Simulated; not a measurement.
**Geometry relaxation, with input and output: Ga$_{47}$VN$_{48}$ (charge −1) (part 1 of 3)**

Ga$_{47}$VN$_{48}$ (defect cell, 96 atoms in the cell, total charge −1), computed with DFT, PBEsol, PAW, plane waves.

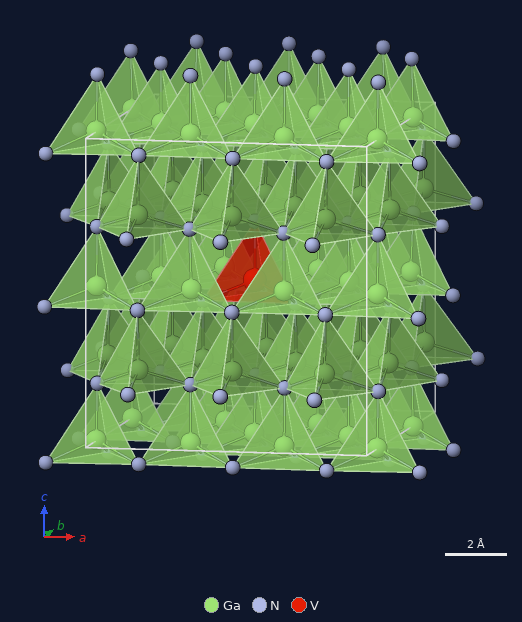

**Figure 1.** The starting structure (polyhedral view of the cell of the calculation, seen slightly off an axis; polyhedra are completed across the faces of the cell).

The input:
```yaml
crystal:
  lattice:
    - [9.548238, 0.000000, 0.000000]
    - [0.000000, 11.025355, 0.000000]
    - [0.000000, 0.000000, 10.371236]
  atoms:
    - { symbol: Ga, position: [0.166444, 0.083978, 0.244251] }
    - { symbol: Ga, position: [0.165282, 0.082672, 0.746240] }
    - { symbol: Ga, position: [0.995868, 0.332791, 0.252437] }
    - { symbol: Ga, position: [0.002054, 0.331442, 0.749365] }
    - { symbol: Ga, position: [0.500989, 0.083324, 0.248680] }
    - { symbol: Ga, position: [0.499167, 0.084391, 0.750346] }
    - { symbol: Ga, position: [0.336961, 0.332093, 0.248856] }
    - { symbol: Ga, position: [0.334230, 0.336094, 0.748649] }
    - { symbol: Ga, position: [0.168954, 0.578524, 0.252246] }
    - { symbol: Ga, position: [0.167562, 0.583938, 0.751666] }
    - { symbol: Ga, position: [0.002752, 0.830154, 0.248476] }
    - { symbol: Ga, position: [0.999298, 0.830829, 0.745902] }
    - { symbol: Ga, position: [0.829905, 0.082672, 0.249198] }
    - { symbol: Ga, position: [0.833626, 0.083732, 0.749228] }
    - { symbol: Ga, position: [0.667161, 0.333492, 0.246030] }
    - { symbol: Ga, position: [0.661962, 0.334245, 0.750246] }
    - { symbol: Ga, position: [0.503059, 0.582589, 0.252502] }
    - { symbol: Ga, position: [0.497359, 0.580916, 0.750517] }
    - { symbol: Ga, position: [0.333816, 0.835281, 0.248558] }
    - { symbol: Ga, position: [0.334334, 0.834272, 0.750522] }
    - { symbol: Ga, position: [0.835418, 0.586555, 0.252065] }
    - { symbol: Ga, position: [0.835120, 0.586024, 0.751702] }
    - { symbol: Ga, position: [0.668523, 0.833032, 0.246150] }
    - { symbol: Ga, position: [0.668403, 0.833152, 0.747736] }
    - { symbol: Ga, position: [0.998647, 0.164599, 0.499999] }
    - { symbol: Ga, position: [0.996076, 0.168270, 0.001238] }
    - { symbol: Ga, position: [0.334208, 0.169820, 0.497684] }
    - { symbol: Ga, position: [0.332677, 0.164625, 0.000976] }
    - { symbol: Ga, position: [0.166040, 0.420345, 0.498217] }
    - { symbol: Ga, position: [0.166987, 0.418699, 0.995166] }
    - { symbol: Ga, position: [0.994490, 0.664167, 0.501005] }
    - { symbol: Ga, position: [0.003409, 0.662895, 0.000995] }
    - { symbol: Ga, position: [0.665187, 0.165857, 0.500875] }
    - { symbol: Ga, position: [0.666222, 0.164510, 0.999187] }
    - { symbol: Ga, position: [0.497492, 0.417765, 0.000519] }
    - { symbol: Ga, position: [0.331859, 0.664179, 0.499708] }
    - { symbol: Ga, position: [0.333979, 0.666784, 0.000916] }
    - { symbol: Ga, position: [0.165900, 0.912679, 0.498454] }
    - { symbol: Ga, position: [0.166727, 0.916972, 0.000546] }
    - { symbol: Ga, position: [0.836345, 0.417009, 0.499828] }
    - { symbol: Ga, position: [0.835001, 0.412741, 0.000298] }
    - { symbol: Ga, position: [0.665331, 0.665321, 0.498866] }
    - { symbol: Ga, position: [0.663746, 0.666745, 0.999209] }
    - { symbol: Ga, position: [0.498090, 0.917041, 0.502060] }
    - { symbol: Ga, position: [0.499424, 0.917391, 0.002861] }
    - { symbol: Ga, position: [0.828174, 0.917420, 0.501371] }
    - { symbol: Ga, position: [0.835759, 0.915877, 0.999172] }
    - { symbol: N, position: [0.001269, 0.165587, 0.184365] }
    - { symbol: N, position: [0.998711, 0.171220, 0.690457] }
    - { symbol: N, position: [0.332961, 0.163893, 0.188921] }
    - { symbol: N, position: [0.329386, 0.166379, 0.691615] }
    - { symbol: N, position: [0.165013, 0.420029, 0.188566] }
    - { symbol: N, position: [0.166886, 0.414024, 0.687699] }
    - { symbol: N, position: [0.997555, 0.667210, 0.189032] }
    - { symbol: N, position: [0.002156, 0.667882, 0.688929] }
    - { symbol: N, position: [0.667931, 0.164951, 0.186787] }
    - { symbol: N, position: [0.663878, 0.169040, 0.687157] }
    - { symbol: N, position: [0.502869, 0.416913, 0.187544] }
    - { symbol: N, position: [0.500558, 0.415683, 0.686370] }
    - { symbol: N, position: [0.335098, 0.666933, 0.187953] }
    - { symbol: N, position: [0.333083, 0.667709, 0.691264] }
    - { symbol: N, position: [0.170353, 0.918455, 0.187595] }
    - { symbol: N, position: [0.165390, 0.918146, 0.689477] }
    - { symbol: N, position: [0.834315, 0.417323, 0.186279] }
    - { symbol: N, position: [0.831603, 0.418521, 0.687828] }
    - { symbol: N, position: [0.665696, 0.667221, 0.187838] }
    - { symbol: N, position: [0.666313, 0.668245, 0.689725] }
    - { symbol: N, position: [0.499933, 0.914879, 0.189780] }
    - { symbol: N, position: [0.500926, 0.913516, 0.690168] }
    - { symbol: N, position: [0.834128, 0.918993, 0.186501] }
    - { symbol: N, position: [0.827510, 0.917278, 0.688150] }
    - { symbol: N, position: [0.164655, 0.081311, 0.436387] }
    - { symbol: N, position: [0.169056, 0.081492, 0.938378] }
    - { symbol: N, position: [0.002356, 0.336263, 0.437034] }
    - { symbol: N, position: [0.999772, 0.330998, 0.938324] }
    - { symbol: N, position: [0.499935, 0.083496, 0.438383] }
    - { symbol: N, position: [0.503935, 0.079638, 0.936889] }
    - { symbol: N, position: [0.335157, 0.335006, 0.437314] }
    - { symbol: N, position: [0.334296, 0.334669, 0.939669] }
    - { symbol: N, position: [0.164459, 0.584891, 0.439265] }
    - { symbol: N, position: [0.167405, 0.580617, 0.939348] }
    - { symbol: N, position: [0.999009, 0.831885, 0.434498] }
    - { symbol: N, position: [0.000613, 0.832654, 0.937256] }
    - { symbol: N, position: [0.832363, 0.085008, 0.439046] }
    - { symbol: N, position: [0.837025, 0.084821, 0.934851] }
    - { symbol: N, position: [0.665099, 0.335597, 0.435411] }
    - { symbol: N, position: [0.668043, 0.332901, 0.940854] }
    - { symbol: N, position: [0.497422, 0.579965, 0.436695] }
    - { symbol: N, position: [0.501735, 0.583875, 0.934743] }
    - { symbol: N, position: [0.335244, 0.833600, 0.435172] }
    - { symbol: N, position: [0.335443, 0.833954, 0.940522] }
    - { symbol: N, position: [0.832106, 0.586978, 0.437863] }
    - { symbol: N, position: [0.831884, 0.585567, 0.941525] }
    - { symbol: N, position: [0.667300, 0.832046, 0.437436] }
    - { symbol: N, position: [0.665410, 0.831365, 0.937387] }
    - { symbol: V, position: [0.500111, 0.416866, 0.496033], spin: 1 }
  symmetry: { detect: false }
kpoints:
  mp_grid: { grid: [1, 1, 1], shift: [0.25, 0.25, 0.25] }
hamiltonian:
  xc: pbesol
total_charge: -1
magnetization:
  spin_polarized: true
  initial_magnetization: 1
  spin_locking: { lock_magnetization: hard }
scf:
  occupations: { method: fermi_dirac, width: 0.01 }
relax:
  f_tol: 0.03
  max_steps: 80
  escape_saddle: false
  adjacent_minimum: "off"
output:
  forces: true
  eigenvalues: true
  populations: true
  charged_corrections: { epsilon: 9.5 }
  write_density: true
  write_potential: true
  elf: true
  volumetric_format: npy
```

Machine: 1 × NVIDIA H100 80GB HBM3, 11 threads of AMD EPYC, 170 GiB of memory available, shared host.

Launched with:
```bash
dft run in.yaml --threads 11 --pin off --max-ram 161500MiB --runs-dir r --events-out ev --progress --plain --backend cuda --devices 0, --max-vram 75GiB
```

What the program printed:
```
Pseudopotentials: kind: paw
Functional definition: PBEsol
  exchange = pbesol_x
  correlation = pbesol_c
Crystal: 96 atoms, lattice volume = 1091.808 Å³
Basis set: ecut = 420 eV, 21341 PW (Γ), exchange–correlation on 128×150×144 points (8 copies of the dense FFT grid, shifted against one another)
Bands: 529, of which v1, the nominal top of the filled ones, is band 433 counted from 1 (432 counted from 0)
Symmetry: 1 space group operations
k-points: 1
Non-local potential: Ga, projectors of the file, l = 0: 2, l = 1: 2, l = 2: 3, l = 3: 1
Non-local potential: N, projectors of the file, l = 0: 2, l = 1: 2, l = 2: 1
Non-local potential: V, projectors of the file, l = 0: 3, l = 1: 2, l = 2: 3, l = 3: 1
PAW form: soft (Blöchl's): semilocal exchange-correlation on the pseudo side does not see the compensation charge
PAW frozen core: Ga, regenerated for the run's functional, and the local potential with it (the file was generated under x = pbe(κ = 0.804, μ = 0.2195149727645171), c = pbe(β = 0.06672455060314922))
PAW frozen core: N, regenerated for the run's functional, and the local potential with it (the file was generated under x = pbe(κ = 0.804, μ = 0.2195149727645171), c = pbe(β = 0.06672455060314922))
PAW frozen core: V, regenerated for the run's functional, and the local potential with it (the file was generated under x = pbe(κ = 0.804, μ = 0.2195149727645171), c = pbe(β = 0.06672455060314922))
PAW one-centre angular grid: Ga, 590 points (default); XC on 64 Gauss nodes
PAW one-centre angular grid: N, 110 points (default); XC on 64 Gauss nodes
PAW one-centre angular grid: V, 590 points (default); XC on 64 Gauss nodes
Initial density: superposition of atomic densities (chi_scale 0.1, normalization cell, long waves kept (reshape's long-wave potential 0.09 eV rms))
Starting moments: Σ|m| = 1 μB on 1 of 96 sites
Initial wavefunctions: pseudopotential atomic-orbital guess
Functional: x = pbesol(κ = 0.804, μ = 0.12345679012345678), c = pbesol(β = 0.046)
SCF iter   1: F=—  HF=-197052.373042 eV  |F-HF|=—  |Δ(HF+E_count)|=         —  Δρ=4.88e-2 (↑4.88e-2 ↓4.87e-2)  dr2=1.16e2  dr2_m=5.99e-2  M=1.000 μB ∫|m|=1.112 μB  β_m=0.30  ethr=3.10e-3  ⟨swp⟩=6.0  Hψ=3648  notcnv=0
preconditioner: auto → Kerker (q_TF=auto, 2.624 Å⁻¹)  [metal: Δε(μ)=0.010 eV  Ē_g=16.425 eV  σ=0.010 eV  W_gap=0.25  n_scr=330 (ndim 8)  ℏωp=32.9 eV  f_vac=0.000  D(μ)=46.95/eV (n_scr^D=404)]
spin=Collinear: Kerker preconditioning applied to the charge; magnetization (m = ρ↑ − ρ↓) channel mixes plain (no charge-response kernel on spin).
SCF iter   2: F=—  HF=-197034.459117 eV  |F-HF|=—  |Δ(HF+E_count)|=    1.79e1  Δρ=3.10e-2 (↑3.08e-2 ↓3.10e-2)  dr2=3.90e1  dr2_m=4.32e-1  M=1.000 μB ∫|m|=2.611 μB  β_m=0.48  ethr=3.10e-3  ⟨swp⟩=3.0  Hψ=2100  notcnv=0  defer=181
preconditioner: auto → Resta (q_TF=auto, 2.624 Å⁻¹)  ε∞=5.0  [insulator: Δε(μ)=0.088 eV  Ē_g=16.479 eV  σ=0.010 eV  W_gap=0.98  n_scr=330 (ndim 8)  ℏωp=32.9 eV  f_vac=0.000  D(μ)=2.62/eV (n_scr^D=6)  ε∞_Penn≈5.0]
spin=Collinear: Resta preconditioning applied to the charge; magnetization (m = ρ↑ − ρ↓) channel mixes plain (no charge-response kernel on spin).
SCF iter   3: F=—  HF=-197028.973217 eV  |F-HF|=—  |Δ(HF+E_count)|=    5.49e0  Δρ=3.03e-2 (↑2.32e-2 ↓3.03e-2)  dr2=4.79e1  dr2_m=2.22e-1  M=1.000 μB ∫|m|=1.360 μB  β_m=0.39  ethr=3.10e-3  ⟨swp⟩=3.0  Hψ=2101  notcnv=0  defer=180
SCF iter   4: F=—  HF=-197024.707669 eV  |F-HF|=—  |Δ(HF+E_count)|=    4.27e0  Δρ=9.18e-3 (↑8.99e-3 ↓9.18e-3)  dr2=2.31e0  dr2_m=3.08e-2  M=1.000 μB ∫|m|=2.805 μB  β_m=0.59  ethr=3.10e-3  ⟨swp⟩=3.0  Hψ=2103  notcnv=0  defer=180
SCF iter   5: F=—  HF=-197024.356382 eV  |F-HF|=—  |Δ(HF+E_count)|=   3.51e-1  Δρ=2.68e-3 (↑1.94e-3 ↓2.68e-3)  dr2=2.41e-1  dr2_m=7.77e-3  M=1.000 μB ∫|m|=2.861 μB  β_m=0.61  ethr=2.67e-4  ⟨swp⟩=3.0  Hψ=2113  notcnv=0  defer=176
SCF iter   6: F=—  HF=-197024.369031 eV  |F-HF|=—  |Δ(HF+E_count)|=   1.26e-2  Δρ=1.79e-3 (↑1.02e-3 ↓1.79e-3)  dr2=8.24e-2  dr2_m=3.97e-3  M=1.000 μB ∫|m|=2.881 μB  β_m=0.71  ethr=2.79e-5  ⟨swp⟩=2.5  Hψ=1466  notcnv=0  defer=176
SCF iter   7: F=—  HF=-197024.377407 eV  |F-HF|=—  |Δ(HF+E_count)|=   8.38e-3  Δρ=7.48e-4 (↑3.65e-4 ↓7.48e-4)  dr2=1.43e-2  dr2_m=1.34e-3  M=1.000 μB ∫|m|=2.901 μB  β_m=0.74  ethr=9.53e-6  ⟨swp⟩=3.0  Hψ=1732  notcnv=0  defer=176
SCF iter   8: F=—  HF=-197024.378765 eV  |F-HF|=—  |Δ(HF+E_count)|=   1.36e-3  Δρ=2.41e-4 (↑1.82e-4 ↓2.41e-4)  dr2=6.29e-4  dr2_m=3.53e-4  M=1.000 μB ∫|m|=2.912 μB  β_m=0.87  ethr=1.66e-6  ⟨swp⟩=2.5  Hψ=1859  notcnv=0  defer=176
SCF iter   9: F=—  HF=-197024.379154 eV  |F-HF|=—  |Δ(HF+E_count)|=   3.89e-4  Δρ=1.09e-4 (↑8.90e-5 ↓1.09e-4)  dr2=2.50e-4  dr2_m=2.33e-5  M=1.000 μB ∫|m|=2.916 μB  β_m=0.72  ethr=7.27e-8  ⟨swp⟩=2.0  Hψ=1920  notcnv=0  defer=176
SCF iter  10: F=—  HF=-197024.379026 eV  |F-HF|=—  |Δ(HF+E_count)|=   1.28e-4  Δρ=2.12e-5 (↑1.69e-5 ↓2.12e-5)  dr2=9.58e-6  dr2_m=6.70e-7  M=1.000 μB ∫|m|=2.918 μB  β_m=0.74  ethr=2.89e-8  ⟨swp⟩=2.0  Hψ=1738  notcnv=0  defer=176
SCF iter  11: F=-197024.379022 eV  HF=-197024.379026 eV  |F-HF|=3.86e-6  |Δ(HF+E_count)|=   4.49e-7  Δρ=1.30e-5 (↑7.86e-6 ↓1.30e-5)  dr2=5.26e-6  dr2_m=2.51e-7  M=1.000 μB ∫|m|=2.918 μB  ethr=1.11e-9  ⟨swp⟩=16.0  Hψ=9650  notcnv=0
SCF 1 converged in 11 iterations: F = -197024.379022 eV  dr2 = 5.26e-6
  greatest PAW one-centre occupation: 1.000 electrons in one spin orbital (limit 2), on the V atom at site 95 (counted from 0), in its partial waves of l = 0
relax step   1: F+E_penalty+E_count = -197024.37902219 eV  Δ(F+E_penalty+E_count) = +0.000e0 eV  max|allowed force component| = 1.301e0 eV/Å  Δτ_max = 0.0000 Å  (11 SCF iters, dr2 threshold 2.25e-5 eV, accepted)
Initial density: handed on by an earlier stage of this run
Starting moments: Σ|m| = 1 μB on 1 of 96 sites; this step starts from the density that it was given
Initial wavefunctions: those handed on with the density
iter 1 solved again at ethr=1.32e-5 eV; its pass at ethr=3.10e-3 eV (dr2=1.14e-1 eV) is discarded
SCF iter   1: F=—  HF=-197025.229072 eV  |F-HF|=—  |Δ(HF+E_count)|=         —  Δρ=2.39e-3 (↑2.38e-3 ↓2.39e-3)  dr2=1.19e-1  dr2_m=4.62e-4  M=1.000 μB ∫|m|=2.938 μB  β_m=0.30  ethr=1.32e-5  ⟨swp⟩=2.0  Hψ=2626  notcnv=0  defer=180
preconditioner: auto → Resta (q_TF=auto, 2.624 Å⁻¹)  ε∞=5.1  [insulator: Δε(μ)=0.598 eV  Ē_g=16.332 eV  σ=0.010 eV  W_gap=1.00  n_scr=330 (ndim 8)  ℏωp=32.9 eV  f_vac=0.005  D(μ)=0.00/eV (n_scr^D=0)  ε∞_Penn≈5.1]
spin=Collinear: Resta preconditioning applied to the charge; magnetization (m = ρ↑ − ρ↓) channel mixes plain (no charge-response kernel on spin).
SCF iter   2: F=—  HF=-197025.211957 eV  |F-HF|=—  |Δ(HF+E_count)|=   1.71e-2  Δρ=1.63e-3 (↑1.63e-3 ↓1.62e-3)  dr2=4.98e-2  dr2_m=3.76e-4  M=1.000 μB ∫|m|=2.942 μB  β_m=0.55  ethr=1.32e-5  ⟨swp⟩=3.0  Hψ=903  notcnv=0  defer=180
SCF iter   3: F=—  HF=-197025.201904 eV  |F-HF|=—  |Δ(HF+E_count)|=   1.01e-2  Δρ=4.74e-4 (↑4.74e-4 ↓4.42e-4)  dr2=7.84e-3  dr2_m=2.70e-5  M=1.000 μB ∫|m|=2.942 μB  β_m=0.54  ethr=5.76e-6  ⟨swp⟩=2.5  Hψ=1762  notcnv=0  defer=180
SCF iter   4: F=—  HF=-197025.200943 eV  |F-HF|=—  |Δ(HF+E_count)|=   9.61e-4  Δρ=1.70e-4 (↑1.70e-4 ↓1.31e-4)  dr2=1.18e-3  dr2_m=1.19e-5  M=1.000 μB ∫|m|=2.946 μB  β_m=0.56  ethr=9.06e-7  ⟨swp⟩=2.5  Hψ=1847  notcnv=0  defer=180
SCF iter   5: F=—  HF=-197025.200834 eV  |F-HF|=—  |Δ(HF+E_count)|=   1.09e-4  Δρ=6.69e-5 (↑6.69e-5 ↓6.46e-5)  dr2=2.47e-4  dr2_m=5.18e-7  M=1.000 μB ∫|m|=2.945 μB  β_m=0.68  ethr=1.37e-7  ⟨swp⟩=2.0  Hψ=1848  notcnv=0  defer=180
SCF iter   6: F=-197025.200788 eV  HF=-197025.200791 eV  |F-HF|=3.39e-6  |Δ(HF+E_count)|=   4.30e-5  Δρ=1.47e-5 (↑1.47e-5 ↓1.43e-5)  dr2=1.20e-5  dr2_m=3.09e-8  M=1.000 μB ∫|m|=2.946 μB  ethr=1.16e-8  ⟨swp⟩=15.5  Hψ=9752  notcnv=0
relax step   2: F+E_penalty+E_count = -197025.20078787 eV  Δ(F+E_penalty+E_count) = -8.218e-1 eV  max|allowed force component| = 8.402e-1 eV/Å  Δτ_max = 0.0399 Å  (6 SCF iters, dr2 threshold 1.00e-4 eV, accepted)
preconditioner: auto → Resta (q_TF=auto, 2.624 Å⁻¹)  ε∞=5.1  [insulator: Δε(μ)=0.666 eV  Ē_g=16.331 eV  σ=0.010 eV  W_gap=1.00  n_scr=330 (ndim 8)  ℏωp=32.9 eV  f_vac=0.005  D(μ)=0.00/eV (n_scr^D=0)  ε∞_Penn≈5.1]
spin=Collinear: Resta preconditioning applied to the charge; magnetization (m = ρ↑ − ρ↓) channel mixes plain (no charge-response kernel on spin).
SCF iter   5: F=—  HF=-197025.531359 eV  |F-HF|=—  |Δ(HF+E_count)|=   3.48e-5  Δρ=6.06e-5 (↑6.06e-5 ↓5.80e-5)  dr2=1.64e-4  dr2_m=9.74e-7  M=1.000 μB ∫|m|=2.966 μB  β_m=0.68  ethr=7.86e-8  ⟨swp⟩=2.0  Hψ=1844  notcnv=0  defer=180
SCF iter   6: F=-197025.531343 eV  HF=-197025.531344 eV  |F-HF|=1.57e-6  |Δ(HF+E_count)|=   1.49e-5  Δρ=1.20e-5 (↑1.20e-5 ↓1.11e-5)  dr2=7.24e-6  dr2_m=4.49e-8  M=1.000 μB ∫|m|=2.966 μB  ethr=5.10e-9  ⟨swp⟩=14.0  Hψ=8930  notcnv=0
SCF 3 converged in 6 iterations: F = -197025.531343 eV  dr2 = 7.24e-6
relax step   3: F+E_penalty+E_count = -197025.53134268 eV  Δ(F+E_penalty+E_count) = -3.306e-1 eV  max|allowed force component| = 4.063e-2 eV/Å  Δτ_max = 0.0400 Å  (6 SCF iters, dr2 threshold 4.41e-5 eV, accepted)
iter 1 solved again at ethr=8.37e-10 eV; its pass at ethr=3.10e-3 eV (dr2=7.24e-6 eV) is discarded
```
